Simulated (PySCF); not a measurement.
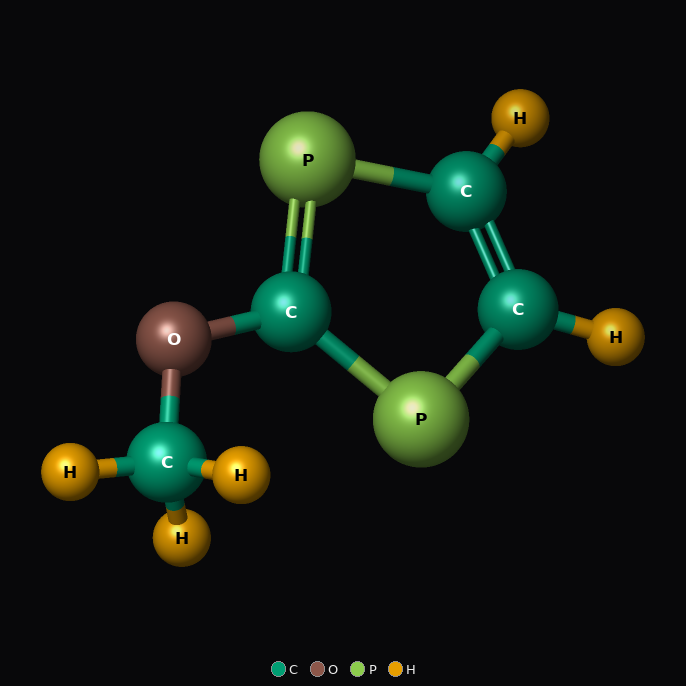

The species has charge −1 and is a spin singlet. The geometry was computed by an optimisation with GFN2-xTB. No frequency run is at hand to confirm it as a minimum. Method: ωB97X-D/def2-SVPD, gas phase (PySCF 2.14.0).

### What is the mean static polarisability?

113.1 bohr³.

### Estimate the HOMO energy (Kohn–Sham orbital).

−2.49 eV.

The geometry is semi-empirical. Around P such bond lengths and angles can be off by a tenth of an ångström or more and by several degrees, and values that hang on the shape move with them.

Run time: the TDDFT wB97X-D/def2-SVPD run behind this (12 atoms in its input) took 56 s of wall time on one thread (processor not recorded).
